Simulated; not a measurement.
# 1T-TiSSe bilayer (AB) in a perpendicular field

What dipole does a perpendicular field induce in the 1T-TiSSe bilayer (AB)? A positive field points along +c.

Main program and level: unnamed code; plane-wave DFT, PBE-D4, built-in PAW, in the first sound run; inputs show where later runs differ.

### Step 1. Set-up

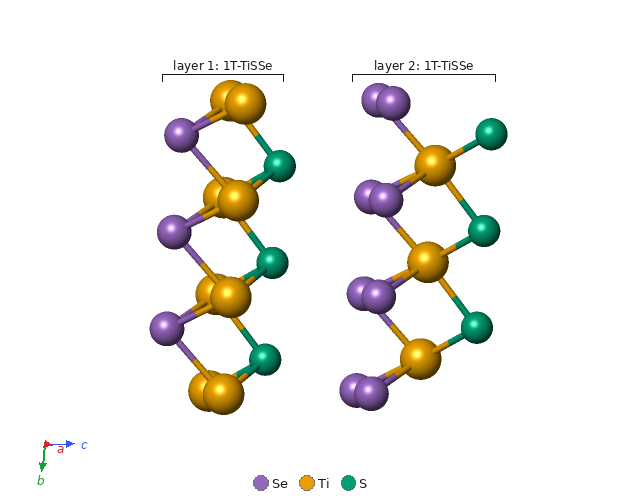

Start, viewed from the side, with the c axis across the page; selenium purple, titanium orange, sulfur teal. 1×3×1 cells are drawn. Bonds to atoms that aren't drawn are left out. Some periodic images of atoms are drawn too.

The cell holds 6 atoms: 2 Se, 2 Ti and 2 S. Cell: a = 3.475 Å, b = 3.475 Å, c = 50.160 Å, α = 90.0°, β = 90.0°, γ = 120.0°. Regions: layer 1: 1T-TiSSe, 3 atoms (1 Se, 1 Ti and 1 S); layer 2: 1T-TiSSe, 3 atoms (1 Se, 1 Ti and 1 S). Vacuum lies along c.

### Step 2. Relaxing the slab

The starting cell is a guess, so the in-plane lattice and the atoms are relaxed first, with the slab cut off from its images along the normal.

The input, input.yaml:

```yaml
crystal:
  lattice:
    - [3.475, 0.0, 0.0]
    - [-1.7375, 3.0094382782, 0.0]
    - [0.0, 0.0, 50.1596228982]
  atoms:
    - { symbol: Se, position: [0.6666666667, 0.3333333333, 0.4047079868] }
    - { symbol: Ti, position: [0.0, 0.0, 0.4395275677] }
    - { symbol: S, position: [0.3333333333, 0.6666666667, 0.4695970601] }
    - { symbol: Se, position: [0.0, 0.0, 0.5304029399] }
    - { symbol: Ti, position: [0.3333333333, 0.6666666667, 0.5652225208] }
    - { symbol: S, position: [0.6666666667, 0.3333333333, 0.5952920132] }
  periodic: [true, true, false]
kpoints:
  mp_grid: { grid: [12, 12, 1] }
hamiltonian:
  xc: pbe
  dispersion: d4
scf:
  occupations: { method: fermi_dirac, width: 0.05 }
  convergence: { dr2_threshold: 1.0e-09 }
relax:
  f_tol: 0.004
  max_steps: 90
  cell: {}
output:
  write_potential: true
  write_density: true
  volumetric_format: npy
```

Launch:

```
$ dft run input.yaml --threads 4 --pin off --max-ram 6144MiB --backend cpu --events-out ev --progress --plain --runs-dir out
```

Numbers of over 12 decimals in the logs are rounded to 6 here.

Output:

```text
Warning: relax.cell: scf.convergence.dr2_threshold = 1e-9 eV is looser than the 1.56830416392e-10 eV advised for a relaxation that steers and ends on the stress (1e-10 eV for each atom of the cell: 6, times the square of relax.cell.stress_2d_tol = 0.05 N/m over 19.6 Å (the atoms' height at the walk's start and 5 Å past either face), 2.556e-2 GPa, over a crystal's default 0.05). What an SCF threshold leaves in a stress goes as its square root, and in the free energy as the threshold itself, and one threshold admits the most on a small cell: [figures from the program's tests cut] Set scf.convergence.dr2_threshold to 1.56830416392e-10 eV or tighter. [rest of the remark cut]
Engine: dft, x86_64-unknown-linux-gnu
Pseudopotentials: kind: paw
Pseudopotential: Se, paw, valence charge 16, recommended cutoff 420 eV (normal), Se.paw
Pseudopotential: Ti, paw, valence charge 12, recommended cutoff 420 eV (normal), Ti.paw
Pseudopotential: S, paw, valence charge 6, recommended cutoff 420 eV (normal), S.paw
Functional definition: PBE
  parameter kappa = 0.804
  parameter beta = 0.066725
  exchange = pbe_x(kappa = kappa, mu = beta*pi^2/3)
  correlation = pbe_c(beta = beta)
Crystal: 6 atoms, lattice volume = 524.559 Å³
Basis set: ecut = 420 eV, 10205 PW (Γ), exchange–correlation on 48×48×720 points (8 copies of the dense FFT grid, shifted against one another)
Bands: 41, of which v1, the nominal top of the filled ones, is band 34 counted from 1 (33 counted from 0)
Symmetry: 6 space group operations
Space group: P3m1 (ITA 156), of the structure as read, at distance tolerance 8.1e-5 Å
k-points: 19 of 144 (time reversal used)
Non-local potential: Se, projectors of the file, l = 0: 2, l = 1: 2, l = 2: 3, l = 3: 1
Non-local potential: Ti, projectors of the file, l = 0: 3, l = 1: 2, l = 2: 3, l = 3: 1
Non-local potential: S, projectors of the file, l = 0: 2, l = 1: 2, l = 2: 2
PAW form: soft (Blöchl's): semilocal exchange-correlation on the pseudo side does not see the compensation charge
PAW one-centre angular grid: Se, 590 points (default); XC on 64 Gauss nodes
PAW one-centre angular grid: Ti, 590 points (default); XC on 64 Gauss nodes
PAW one-centre angular grid: S, 110 points (default); XC on 64 Gauss nodes
Initial density: superposition of atomic densities (neutral atoms: chi_scale 0, normalization atom), corrected by the library's trained network
Initial wavefunctions: pseudopotential atomic-orbital guess
Functional: x = pbe(κ = 0.804, μ = 0.219515), c = pbe(β = 0.066725)
SCF iter   1: F=—  HF=-17750.090032 eV  |F-HF|=—  |Δ(HF+E_count)|=         —  Δρ=3.34e-3  dr2=1.86e0  ethr=1.77e-3  ⟨swp⟩=11.6  Hψ=3934  notcnv=0
preconditioner: auto → LDOS  [insulator: Δε(μ)=0.146 eV  Ē_g=6.306 eV  σ=0.050 eV  W_gap=0.54  n_scr=30 (ndim 8)  ℏωp=9.2 eV  f_vac=0.736  D(μ)=1.70/eV (n_scr^D=12)  ε∞_Penn≈3.1  β→1.0]
SCF iter   2: F=—  HF=-17750.085659 eV  |F-HF|=—  |Δ(HF+E_count)|=   4.37e-3  Δρ=4.19e-3  dr2=9.61e-1  ethr=1.77e-3  ⟨swp⟩=2.2  Hψ=1080  notcnv=0
SCF iter   3: F=—  HF=-17750.044588 eV  |F-HF|=—  |Δ(HF+E_count)|=   4.11e-2  Δρ=1.35e-3  dr2=1.04e-1  ethr=1.41e-3  ⟨swp⟩=3.4  Hψ=1009  notcnv=0  defer=1
SCF iter   4: F=—  HF=-17750.039345 eV  |F-HF|=—  |Δ(HF+E_count)|=   5.24e-3  Δρ=4.38e-4  dr2=1.35e-2  ethr=1.53e-4  ⟨swp⟩=3.0  Hψ=1343  notcnv=0
SCF iter   5: F=—  HF=-17750.038733 eV  |F-HF|=—  |Δ(HF+E_count)|=   6.12e-4  Δρ=1.59e-4  dr2=5.32e-4  ethr=1.99e-5  ⟨swp⟩=1.9  Hψ=1023  notcnv=0
SCF iter   6: F=—  HF=-17750.038721 eV  |F-HF|=—  |Δ(HF+E_count)|=   1.19e-5  Δρ=3.72e-5  dr2=1.81e-5  ethr=7.83e-7  ⟨swp⟩=2.7  Hψ=1118  notcnv=0
SCF iter   7: F=—  HF=-17750.038727 eV  |F-HF|=—  |Δ(HF+E_count)|=   5.63e-6  Δρ=2.36e-5  dr2=1.17e-5  ethr=2.67e-8  ⟨swp⟩=3.1  Hψ=1441  notcnv=0
SCF iter   8: F=—  HF=-17750.038730 eV  |F-HF|=—  |Δ(HF+E_count)|=   3.27e-6  Δρ=5.61e-6  dr2=8.05e-7  ethr=1.72e-8  ⟨swp⟩=2.2  Hψ=971  notcnv=0
SCF iter   9: F=—  HF=-17750.038762 eV  |F-HF|=—  |Δ(HF+E_count)|=   3.18e-5  Δρ=2.11e-6  dr2=8.01e-8  ethr=1.18e-9  ⟨swp⟩=2.6  Hψ=1287  notcnv=0
SCF iter  10: F=—  HF=-17750.038762 eV  |F-HF|=—  |Δ(HF+E_count)|=   5.09e-8  Δρ=6.48e-7  dr2=6.98e-9  ethr=1.18e-10  ⟨swp⟩=2.7  Hψ=1238  notcnv=0
SCF iter  11: F=-17750.038762 eV  HF=-17750.038762 eV  |F-HF|=5.05e-9  |Δ(HF+E_count)|=   7.40e-9  Δρ=2.46e-7  dr2=7.69e-10  ethr=1.47e-12  ⟨swp⟩=11.4  Hψ=5559  notcnv=0
SCF 1 converged in 11 iterations: F = -17750.038762 eV  dr2 = 7.69e-10
  greatest PAW one-centre occupation: 1.000 electrons in one spin orbital (limit 2), on the Se atom at site 3 (counted from 0), in its partial waves of l = 2
relax step   1: F+E_penalty+E_count = -17750.03876186 eV  Δ(F+E_penalty+E_count) = +0.000e0 eV  max|allowed force component| = 1.685e0 eV/Å  Δτ_max = 0.0000 Å  P = -8.208 N/m  Ω = 524.559 Å³  fix = [c, alpha, beta]  reactions: c +0.000 N/m  (11 SCF iters, accepted)
Crystal: 6 atoms, lattice volume = 519.318 Å³
Basis set: ecut = 420 eV, 10121 PW (Γ), exchange–correlation on 48×48×720 points (8 copies of the dense FFT grid, shifted against one another)
Initial density: handed on by an earlier stage of this run
Initial wavefunctions: those handed on with the density
iter 1 solved again at ethr=9.06e-4 eV; its pass at ethr=3.10e-3 eV (dr2=6.16e-1 eV) is discarded
SCF iter   1: F=—  HF=-17750.555311 eV  |F-HF|=—  |Δ(HF+E_count)|=         —  Δρ=6.69e-3  dr2=6.39e-1  ethr=9.06e-4  ⟨swp⟩=1.9  Hψ=4788  notcnv=0
preconditioner: auto → LDOS  [insulator: Δε(μ)=0.190 eV  Ē_g=6.615 eV  σ=0.050 eV  W_gap=0.53  n_scr=30 (ndim 8)  ℏωp=9.2 eV  f_vac=0.745  D(μ)=0.93/eV (n_scr^D=8)  ε∞_Penn≈2.9  β→1.0]
SCF iter   2: F=—  HF=-17750.886177 eV  |F-HF|=—  |Δ(HF+E_count)|=   3.31e-1  Δρ=1.48e-2  dr2=3.16e0  ethr=9.06e-4  ⟨swp⟩=5.1  Hψ=1675  notcnv=0  recentre
SCF iter   3: F=—  HF=-17750.478244 eV  |F-HF|=—  |Δ(HF+E_count)|=   4.08e-1  Δρ=2.81e-3  dr2=1.18e-1  ethr=9.06e-4  ⟨swp⟩=4.4  Hψ=1638  notcnv=0  defer=8
SCF iter   4: F=—  HF=-17750.466249 eV  |F-HF|=—  |Δ(HF+E_count)|=   1.20e-2  Δρ=6.18e-4  dr2=2.07e-3  ethr=1.74e-4  ⟨swp⟩=3.5  Hψ=1344  notcnv=0  defer=10
SCF iter   5: F=—  HF=-17750.466397 eV  |F-HF|=—  |Δ(HF+E_count)|=   1.48e-4  Δρ=3.43e-4  dr2=2.74e-3  ethr=3.05e-6  ⟨swp⟩=3.3  Hψ=1566  notcnv=0  defer=10
SCF iter   6: F=—  HF=-17750.466255 eV  |F-HF|=—  |Δ(HF+E_count)|=   1.42e-4  Δρ=1.33e-4  dr2=6.71e-4  ethr=3.05e-6  ⟨swp⟩=2.4  Hψ=996  notcnv=0  defer=10
SCF iter   7: F=—  HF=-17750.466210 eV  |F-HF|=—  |Δ(HF+E_count)|=   4.47e-5  Δρ=4.42e-5  dr2=1.30e-5  ethr=9.86e-7  ⟨swp⟩=2.8  Hψ=1073  notcnv=0  defer=10
[...]
preconditioner: auto → LDOS  [metal: Δε(μ)=0.044 eV  Ē_g=6.742 eV  σ=0.050 eV  W_gap=0.21  n_scr=30 (ndim 8)  ℏωp=9.3 eV  f_vac=0.748  D(μ)=1.36/eV (n_scr^D=10)  β→1.0]
SCF iter   2: F=—  HF=-17750.596770 eV  |F-HF|=—  |Δ(HF+E_count)|=   3.04e-2  Δρ=4.49e-3  dr2=5.01e-1  ethr=3.79e-4  ⟨swp⟩=4.3  Hψ=1561  notcnv=0  defer=1
SCF iter   3: F=—  HF=-17750.552397 eV  |F-HF|=—  |Δ(HF+E_count)|=   4.44e-2  Δρ=1.61e-3  dr2=5.04e-2  ethr=3.79e-4  ⟨swp⟩=3.5  Hψ=1369  notcnv=0  defer=3
SCF iter   4: F=—  HF=-17750.548114 eV  |F-HF|=—  |Δ(HF+E_count)|=   4.28e-3  Δρ=3.45e-4  dr2=1.59e-3  ethr=7.41e-5  ⟨swp⟩=2.6  Hψ=1275  notcnv=0  defer=9
SCF iter   5: F=—  HF=-17750.547858 eV  |F-HF|=—  |Δ(HF+E_count)|=   2.56e-4  Δρ=1.33e-4  dr2=2.06e-4  ethr=2.34e-6  ⟨swp⟩=3.0  Hψ=1292  notcnv=0  defer=9
SCF iter   6: F=—  HF=-17750.547844 eV  |F-HF|=—  |Δ(HF+E_count)|=   1.45e-5  Δρ=3.73e-5  dr2=2.57e-5  ethr=3.02e-7  ⟨swp⟩=2.9  Hψ=1346  notcnv=0  defer=9
SCF iter   7: F=—  HF=-17750.547813 eV  |F-HF|=—  |Δ(HF+E_count)|=   3.11e-5  Δρ=1.81e-5  dr2=3.47e-6  ethr=3.78e-8  ⟨swp⟩=2.9  Hψ=1177  notcnv=0  defer=9
SCF iter   8: F=—  HF=-17750.547849 eV  |F-HF|=—  |Δ(HF+E_count)|=   3.62e-5  Δρ=5.59e-6  dr2=2.47e-7  ethr=5.11e-9  ⟨swp⟩=2.9  Hψ=1162  notcnv=0  defer=9
SCF iter   9: F=—  HF=-17750.547849 eV  |F-HF|=—  |Δ(HF+E_count)|=   2.09e-7  Δρ=1.24e-6  dr2=1.09e-8  ethr=3.63e-10  ⟨swp⟩=3.4  Hψ=1578  notcnv=0  defer=9
SCF iter  10: F=-17750.547849 eV  HF=-17750.547849 eV  |F-HF|=6.46e-9  |Δ(HF+E_count)|=   2.63e-8  Δρ=3.40e-7  dr2=8.43e-10  ethr=1.47e-12  ⟨swp⟩=9.8  Hψ=6457  notcnv=0
SCF 3 converged in 10 iterations: F = -17750.547849 eV  dr2 = 8.43e-10
relax step   3: F+E_penalty+E_count = -17750.54784908 eV  Δ(F+E_penalty+E_count) = -8.160e-2 eV  max|allowed force component| = 1.887e-1 eV/Å  Δτ_max = 0.1919 Å  P = -0.563 N/m  Ω = 514.590 Å³  energy of the carried Pulay correction = +1.390e-4 eV  fix = [c, alpha, beta]  reactions: c -0.000 N/m  (10 SCF iters, accepted)
[...]
relax step   4: F+E_penalty+E_count = -17750.55100985 eV  Δ(F+E_penalty+E_count) = -3.161e-3 eV  max|allowed force component| = 7.164e-2 eV/Å  Δτ_max = 0.0344 Å  P = -0.100 N/m  Ω = 513.367 Å³  energy of the carried Pulay correction = +1.563e-4 eV  fix = [c, alpha, beta]  reactions: c -0.000 N/m  (10 SCF iters, accepted)
[...]
relax step   5: F+E_penalty+E_count = -17750.55152138 eV  Δ(F+E_penalty+E_count) = -5.115e-4 eV  max|allowed force component| = 3.267e-3 eV/Å  Δτ_max = 0.0149 Å  P = +0.004 N/m  Ω = 513.537 Å³  energy of the carried Pulay correction = +1.539e-4 eV  fix = [c, alpha, beta]  reactions: c +0.000 N/m  (9 SCF iters, accepted)
Initial wavefunctions: pseudopotential atomic-orbital guess (no wavefunctions were taken with the density)
iter 1 solved again at ethr=1.18e-6 eV; its pass at ethr=3.10e-3 eV (dr2=8.04e-4 eV) is discarded
SCF iter   1: F=—  HF=-17750.551517 eV  |F-HF|=—  |Δ(HF+E_count)|=         —  Δρ=7.67e-6  dr2=8.10e-8  ethr=1.18e-6  ⟨swp⟩=4.8  Hψ=6893  notcnv=0
eigensolver tolerance schedule: the retry pair's looser diagonalisation over-reported the residual by 9931.48 of it (diagonalisation noise at an unbounded share of the residual, at the tolerance the schedule requests for it); recorded, not acted on — ethr = c·dr2/N_el stays at c = 1.0e-1
preconditioner: auto → LDOS  [metal: Δε(μ)=0.041 eV  Ē_g=6.732 eV  σ=0.050 eV  W_gap=0.20  n_scr=30 (ndim 8)  ℏωp=9.3 eV  f_vac=0.746  D(μ)=1.44/eV (n_scr^D=10)  β→1.0]
SCF iter   2: F=—  HF=-17750.551338 eV  |F-HF|=—  |Δ(HF+E_count)|=   1.79e-4  Δρ=3.72e-6  dr2=3.71e-7  ethr=1.19e-10  ⟨swp⟩=5.3  Hψ=2751  notcnv=0
SCF iter   3: F=—  HF=-17750.551338 eV  |F-HF|=—  |Δ(HF+E_count)|=   6.31e-8  Δρ=2.28e-6  dr2=1.13e-7  ethr=1.19e-10  ⟨swp⟩=2.9  Hψ=1498  notcnv=0
SCF iter   4: F=—  HF=-17750.551338 eV  |F-HF|=—  |Δ(HF+E_count)|=   5.48e-9  Δρ=6.74e-7  dr2=3.16e-9  ethr=1.19e-10  ⟨swp⟩=2.8  Hψ=1170  notcnv=0
SCF iter   5: F=-17750.551338 eV  HF=-17750.551338 eV  |F-HF|=8.22e-10  |Δ(HF+E_count)|=   1.91e-9  Δρ=1.52e-7  dr2=2.73e-10  ethr=1.47e-12  ⟨swp⟩=12.3  Hψ=6571  notcnv=0
SCF 6 converged in 5 iterations: F = -17750.551338 eV  dr2 = 2.73e-10
relax step   6: F+E_penalty+E_count = -17750.55133775 eV  Δ(F+E_penalty+E_count) = +1.836e-4 eV  max|allowed force component| = 3.229e-3 eV/Å  Δτ_max = 0.0000 Å  P = +0.008 N/m  Ω = 513.537 Å³  fix = [c, alpha, beta]  reactions: c +0.000 N/m  stress off target by 7.91e-3 N/m on what of the cell is left free  SCF on the basis re-selected at this cell (its energy is not comparable with the rows above)  (5 SCF iters)
basis re-selected at this cell: Δ(F+E_penalty+E_count) = +1.836e-4 eV, ΔP = +0.004 N/m vs the last step (what re-selecting the basis moved, of the pressure what is left beyond the Pulay correction that the steps carried, after the strain that the cell walked since its last selection, with what the two solves' SCF thresholds leave and, on support functions, any second-order correction that the steps lacked; it is no m [...]
SCF converged after 5 iterations
Free energy (F): -17750.551338 eV
Harris-Foulkes:  -17750.551338 eV  (|F-HF|=8.22e-10)
Internal energy: -17750.539710 eV  (E = F + TS)
E sigma→0 (E₀):  -17750.545524 eV
Entropy (-TS):   -0.011628 eV (-1.938 meV/atom)
Fermi energy:    -5.471875 eV
--- Per-component energies (eV) ---
  E_band       = -2119.019994
  E_kinetic    = 995.888520
  E_local      = -366033.220065  (includes V_loc(G=0)·N_el)
  E_nonlocal   = -1122.108061
  E_hartree    = 182284.032653
  E_xc         = -599.694045
  E_vxc        = -617.844647  (∫ρ·V_xc dr)
  E_paw        = -7116.013431  (= ΣΔE_a)
  E_vpaw       = 90.196269  (= ΣTr[D̂ρ^β])
  E_aug_tail   = -0.000947  (compensation charges beyond the density's cutoff)
  E_ewald      = 173842.238794
  E_disp       = -1.663128  (pairwise vdW)
  E_smearing   = -0.011628  (= −TS)
  E_closure    = 0.000000  (closes the sum)
  Σ components = -17750.551338   (vs F -17750.551338, Δ=0.00e0)
--- Forces (eV/Å), atoms counted from 1 ---
  atom   1  Se     0.00000000    -0.00000000     0.00322962
  atom   2  Ti     0.00000000     0.00000000    -0.00317445
  atom   3  S      0.00000000     0.00000000     0.00190888
  atom   4  Se     0.00000000    -0.00000000     0.00252532
  atom   5  Ti    -0.00000000     0.00000000    -0.00229197
  atom   6  S      0.00000000     0.00000000    -0.00219664
  max |Σ_I F_I| component: 7.50e-7 eV/Å
--- 2D stress c σ (N/m, compression-positive) ---
        0.007906      -0.000000      -0.000000
        0.000000       0.007906       0.000000
       -0.000000       0.000000       0.000000
  P = ½ c Tr σ = 0.0079 N/m
--- Band table (eV; the first three rows and the last of 19) ---
  k-point 0: bands = [... 30 lower, -5.0677, -5.0677, -5.0147, -5.0147, -4.9839, -4.9839, -4.9650, -4.9650, ... 3 higher]
  k-point 1: bands = [... 30 lower, -5.8992, -5.8302, -5.5737, -5.5230, -4.8188, -4.7894, -4.5133, -4.4716, ... 3 higher]
  k-point 2: bands = [... 30 lower, -6.7286, -6.2357, -6.0455, -5.9874, -4.9358, -4.8749, -4.1395, -4.0892, ... 3 higher]
  k-point 18: bands = [... 30 lower, -7.9334, -7.7929, -7.7927, -7.6895, -4.2768, -4.2750, -4.0277, -3.9959, ... 3 higher]
  the weakly bound empty levels are not read free of the cell's end (no_gap_told)
--- Relaxed structure (5 steps of the walk, 5 accepted, 1 SCFs on fresh bases) ---
  F+E_penalty+E_count = -17750.55133775 eV   max|allowed force component| = 3.229e-3 eV/Å   (the final SCF, on the basis selected at the relaxed cell)
  cell:  # Å, volume = 513.5371 Å³
    - [3.438298, 0.0, 0]
    - [-1.719149, 2.977653, 0]
    - [0, 0, 50.1596228982]
  atoms:
    - { symbol: Se, position: [0.666667, 0.333333, 0.409543] }
    - { symbol: Ti, position: [0, 0, 0.442052] }
    - { symbol: S, position: [0.333333, 0.666667, 0.468880] }
    - { symbol: Se, position: [0, 0, 0.530839] }
    - { symbol: Ti, position: [0.333333, 0.666667, 0.563281] }
    - { symbol: S, position: [0.666667, 0.333333, 0.590154] }
```

It took 41 s on 4 threads of Intel Xeon Platinum 8488C (Sapphire Rapids), shared host; peak memory 1.2 GiB.

The steps of the relaxation:

| step | energy less that of the first step (eV) | largest force component (eV/Å) | volume (Å³) |
| --- | --- | --- | --- |
| 1 | 0.0000 | 1.6853 | 524.56 |
| 2 | -0.4275 | 0.8759 | 519.32 |
| 3 | -0.5091 | 0.1887 | 514.59 |
| 4 | -0.5122 | 0.0716 | 513.37 |
| 5 | -0.5128 | 0.0033 | 513.54 |
| 6* | -0.5126 | 0.0032 | 513.54 |

Relaxation steps marked * repeat the geometry before them on a plane-wave basis chosen anew for their cell, so energy and pressure can jump there.

Forces are held to the 6 operations that the run works with; a distortion that breaks them can't arise in this run.

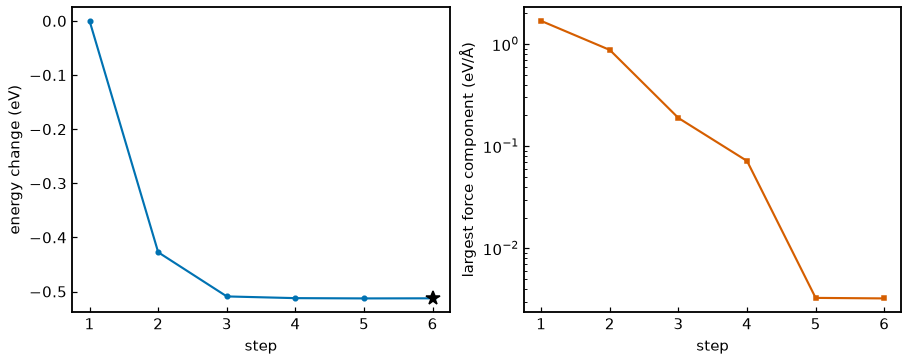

Energy and largest force along the relaxation. Stars mark steps on a basis chosen anew.

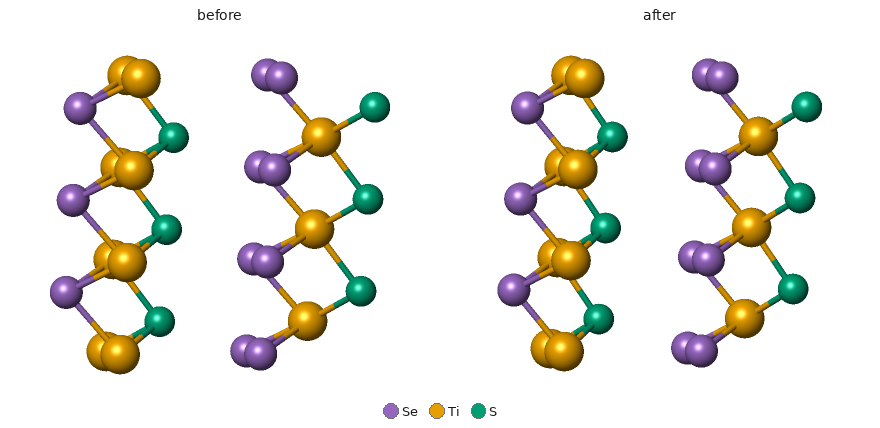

The structure before and after the relaxation, drawn at the same scale. Bonds to atoms that aren't drawn are left out.

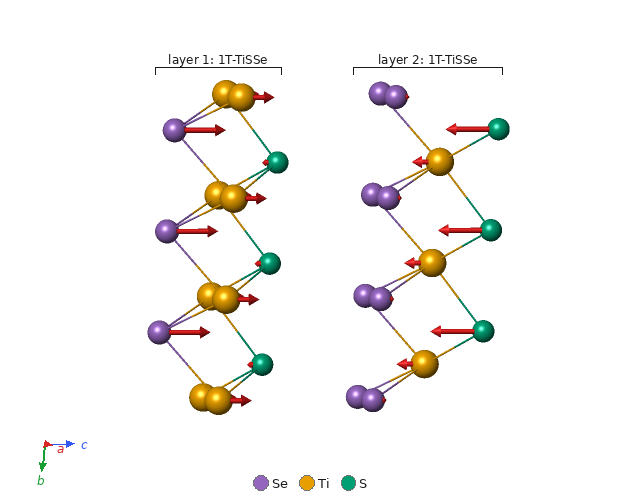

Displacements in the relaxation, exaggerated, measured against the changing cell; the longest in the cell stands for 0.26 Å. Bonds to atoms that aren't drawn are left out. 1×3×1 cells are drawn. Some periodic images of atoms are drawn too.

| cell as run | before | after | change |
| --- | --- | --- | --- |
| a (Å) | 3.475 | 3.438 | -1.1 % |
| b (Å) | 3.475 | 3.438 | -1.1 % |

The atoms that moved most (Å, along periodic axes as changes of fractional coordinates times the final cell, across vacuum about the mean position):

| atom | dx | dy | dz | length |
| --- | --- | --- | --- | --- |
| S6 | 0.000 | 0.000 | -0.258 | 0.258 |
| Se1 | 0.000 | 0.000 | 0.243 | 0.243 |
| Ti2 | 0.000 | 0.000 | 0.127 | 0.127 |
| Ti5 | 0.000 | 0.000 | -0.097 | 0.097 |
| S3 | 0.000 | 0.000 | -0.036 | 0.036 |
| Se4 | 0.000 | 0.000 | 0.022 | 0.022 |

Final coordinates:

```xyz
6
Lattice="3.4383 0.0000 0.0000 -1.7191 2.9777 0.0000 0.0000 0.0000 50.1596" Properties=species:S:1:pos:R:3
Se    1.7191    0.9926   20.5425
Ti    0.0000    0.0000   22.1732
S     0.0000    1.9851   23.5188
Se    0.0000    0.0000   26.6267
Ti    0.0000    1.9851   28.2540
S     1.7191    0.9926   29.6019
```

This step gave:

- energy at zero smearing: -17750.5455 eV

The lattice constant a goes from 3.475 to 3.438 Å.

(Part 1 of 4 ends here.)

[Logs are printed without paths, hosts, clocks, repeated set-up lines and the standing remarks that a program may print on its own settings, such as how far it seeks lower states.]

[Hosts, paths, dates, database ids (printed as entryN), source tags and the programs' standing remarks are cut or masked in the printed files.]

[Maps of the electrostatic potential energy from the program leave out the sawtooth potential of an applied field or a dipole correction, so their vacuum need not be flat; planar profiles and work functions include it.]
